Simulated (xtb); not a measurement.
**[C2H14B10]2− ([closo-2-(Et)B10H9]2-) at 3 levels**

Aim: a comparison of 3 runs (GFN-FF, GFN2-xTB, GFN1-xTB) of [C2H14B10]2− ([closo-2-(Et)B10H9]2-). 

Program for the calculation: xtb 6.7.1.

5 further runs of the same task are left out: 2 that didn't finish, 3 set aside as unsound or not needed.

## 1. The molecule

[C2H14B10]2− has 26 atoms, charge -2, and is taken as a singlet. The shape is that of a GFN2-xTB optimisation.

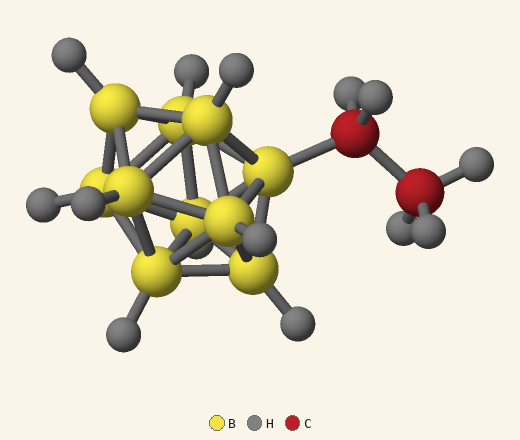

The structure, seen from a chosen angle (boron yellow, hydrogen grey, carbon red).

## 2. Energy and gradient at GFN-FF (run 1)

mol.coord reads:

```
$coord
      0.563724200237     -0.421087672350     -3.837995964592  b
     -0.147096281541      0.596586537544      0.922658780349  b
      2.647884245826      0.244889608490     -1.133174270632  b
      2.286757583410     -2.912219136138     -2.317767989115  b
     -1.155945470434     -3.144088531630     -2.782527232205  b
      1.785677804204     -2.203439558575      1.044168170162  b
      0.134737472686      2.081608915320     -1.893732344010  b
     -1.658971667548     -2.435970358210      0.577764865343  b
      0.390889848879     -4.673198219893     -0.435411796375  b
     -2.228232765330     -0.081976319286     -1.789532845498  b
      0.847296502498     -0.075286688805     -6.114208876227  h
     -0.612460236991      2.158369590503      3.603821103229  c
     -0.889399600555      5.029298210818      3.349350583287  c
      0.952081816109      1.803781380478      4.927593150790  h
     -2.319298667276      1.456770972213      4.562894905999  h
     -1.208876699184      5.984176821591      5.177358252682  h
      0.806648493558      5.829257073894      2.501298190338  h
     -2.472404277893      5.477541247579      2.113016163512  h
      4.766380615099      1.174483683716     -1.025233114393  h
      4.056845147085     -3.911808667020     -3.433575676661  h
     -2.421495056095     -4.347900764800     -4.308670050453  h
      3.114438728734     -2.573353447470      2.907286950953  h
      0.056578400171      4.326131119845     -2.433948351257  h
     -3.371139125504     -3.009521134295      2.030718590784  h
      0.477892839657     -6.934350014314      0.049775386123  h
     -4.402532747063      0.561286453536     -2.261926582132  h
$end
```

Command:

```
$ xtb mol.coord --chrg -2 --grad --gff --parallel 1 > run.log 2> xtb.err
```

Standard output:

```text
* xtb version 6.7.1
[...]
         ::                     SUMMARY                     ::
         :::::::::::::::::::::::::::::::::::::::::::::::::::::
         :: total energy              -5.110088368337 Eh    ::
         :: gradient norm              0.056919688462 Eh/a0 ::
         ::.................................................::
         :: bond energy               -3.194574815915 Eh    ::
         :: angle energy               0.099029317535 Eh    ::
         :: torsion energy             0.022781618768 Eh    ::
         :: repulsion energy           0.082301450736 Eh    ::
         :: electrostat energy        -2.096334245656 Eh    ::
         :: dispersion energy         -0.023051526589 Eh    ::
         :: HB energy                  0.000000000000 Eh    ::
         :: XB energy                  0.000000000000 Eh    ::
         :: bonded atm energy         -0.000240167216 Eh    ::
         :: external energy            0.000000000000 Eh    ::
         :: add. restraining           0.000000000000 Eh    ::
         :: total charge              -2.000000000000 e     ::
[...]
molecular dipole:
                 x           y           z       tot (Debye)
 q only:       -0.053       0.279       0.234       0.934
           -------------------------------------------------
          | TOTAL ENERGY               -5.110088368337 Eh   |
          | GRADIENT NORM               0.056919688462 Eh/α |
           -------------------------------------------------
########################################################################
[WARNING] Runtime exception occurred
-1- gfnff_setup: Could not read topology file.
########################################################################
[...]
```

Standard error:

```text
normal termination of xtb
```

Run time: 0.022 s. Hardware: 1 thread of Arm Neoverse N1, shared host.

## 3. Energy and forces at GFN2-xTB (run 2)

start.xyz reads:

```xyz
26

B      0.29831000    -0.22283000    -2.03098000
B     -0.07784000     0.31570000     0.48825000
B      1.40120000     0.12959000    -0.59965000
B      1.21010000    -1.54108000    -1.22651000
B     -0.61170000    -1.66378000    -1.47245000
B      0.94494000    -1.16601000     0.55255000
B      0.07130000     1.10154000    -1.00212000
B     -0.87789000    -1.28906000     0.30574000
B      0.20685000    -2.47295000    -0.23041000
B     -1.17913000    -0.04338000    -0.94698000
H      0.44837000    -0.03984000    -3.23550000
C     -0.32410000     1.14216000     1.90706000
C     -0.47065000     2.66139000     1.77240000
H      0.50382000     0.95452000     2.60757000
H     -1.22732000     0.77089000     2.41458000
H     -0.63971000     3.16669000     2.73974000
H      0.42686000     3.08471000     1.32363000
H     -1.30834000     2.89859000     1.11816000
H      2.52226000     0.62151000    -0.54253000
H      2.14679000    -2.07004000    -1.81697000
H     -1.28140000    -2.30081000    -2.28005000
H      1.64809000    -1.36176000     1.53847000
H      0.02994000     2.28929000    -1.28799000
H     -1.78393000    -1.59257000     1.07461000
H      0.25289000    -3.66950000     0.02634000
H     -2.32972000     0.29702000    -1.19696000
```

Command:

```
$ xtb start.xyz --gfn2 --grad -c -2 --json > xtb.out 2> xtb.err
```

Standard output:

```text
* xtb version 6.7.1
[...]
          :  # basis functions                  62          :
[...]
          :  # electrons                        54          :
[...]
          :  Hamiltonian                  GFN2-xTB          :
[...]
          :  net charge                         -2          :
          :  unpaired electrons                  0          :
[...]
   *** convergence criteria satisfied after 14 iterations ***
[...]
         ::                     SUMMARY                     ::
         :::::::::::::::::::::::::::::::::::::::::::::::::::::
         :: total energy             -23.957811273048 Eh    ::
         :: gradient norm              0.000448671233 Eh/a0 ::
         :: HOMO-LUMO gap              4.702386255796 eV    ::
         ::.................................................::
         :: SCC energy               -24.212293533408 Eh    ::
         :: -> isotropic ES            0.503804522243 Eh    ::
         :: -> anisotropic ES          0.026946971415 Eh    ::
         :: -> anisotropic XC          0.012150672638 Eh    ::
         :: -> dispersion             -0.036926520179 Eh    ::
         :: repulsion energy           0.254482260361 Eh    ::
         :: add. restraining           0.000000000000 Eh    ::
         :: total charge              -2.000000000000 e     ::
         :::::::::::::::::::::::::::::::::::::::::::::::::::::
[...]
        27        2.0000            0.0401375               1.0922 (HOMO)
        28                          0.2129470               5.7946 (LUMO)
[...]
          | TOTAL ENERGY              -23.957811273048 Eh   |
          | GRADIENT NORM               0.000448671233 Eh/α |
          | HOMO-LUMO GAP               4.702386255796 eV   |
           -------------------------------------------------
[...]
```

Standard error:

```text
normal termination of xtb
```

It took 0.067 s on 1 thread of Arm Neoverse N1, shared host.

## 4. Energy and forces at GFN1-xTB (run 3)

.CHRG reads:

```
-2
```

.UHF reads:

```
0
```

mol.coord is that of step 2.

Command:

```
$ xtb mol.coord --grad --gfn 1 --json --parallel 1 > run.log
```

Standard output:

```text
* xtb version 6.7.1
[...]
          :  # basis functions                  76          :
[...]
          :  # electrons                        54          :
[...]
          :  Hamiltonian                  GFN1-xTB          :
[...]
          :  net charge                         -2          :
          :  unpaired electrons                  0          :
[...]
   *** convergence criteria satisfied after 9 iterations ***
[...]
         ::                     SUMMARY                     ::
         :::::::::::::::::::::::::::::::::::::::::::::::::::::
         :: total energy             -26.175178556902 Eh    ::
         :: gradient norm              0.115377148748 Eh/a0 ::
         :: HOMO-LUMO gap              4.482478718479 eV    ::
         ::.................................................::
         :: SCC energy               -26.522930140605 Eh    ::
         :: -> electrostatic           0.323311580656 Eh    ::
         :: repulsion energy           0.363410420608 Eh    ::
         :: dispersion energy         -0.015658836905 Eh    ::
         :: halogen bond corr.         0.000000000000 Eh    ::
         :: add. restraining           0.000000000000 Eh    ::
         :: total charge              -2.000000000000 e     ::
         :::::::::::::::::::::::::::::::::::::::::::::::::::::
[...]
        27        2.0000           -0.0413762              -1.1259 (HOMO)
        28                          0.1233519               3.3566 (LUMO)
[...]
          | TOTAL ENERGY              -26.175178556902 Eh   |
          | GRADIENT NORM               0.115377148748 Eh/α |
          | HOMO-LUMO GAP               4.482478718479 eV   |
           -------------------------------------------------
[...]
```

Standard error:

```text
normal termination of xtb
```

Run time: 0.079 s. Hardware: 1 thread of Arm Neoverse N1, shared host.

## 5. Overview of the runs

```csv
run,level,energy (Eh),dispersion energy (kJ/mol),largest force (eV/Å),wall time
1,GFN-FF,-5.110088,-60.52,1.289,0.022 s
2,GFN2-xTB,-23.957811,-96.95,0.011,0.067 s
3,GFN1-xTB,-26.175179,-41.11,1.955,0.079 s
```

## 6. Results

```
                       quantity          value
            run 3: total energy   -26.17518 Eh
             run 3: HOMO energy       -1.13 eV
             run 3: LUMO energy        3.36 eV
           run 3: HOMO–LUMO gap        4.48 eV
       run 3: dispersion energy  -41.11 kJ/mol
run 3: largest force on an atom     1.955 eV/Å
```

**Reading.** Force-field and semi-empirical energies have zeros of their own, so their totals don't compare. All runs together took 0.17 s, the longest 0.079 s.
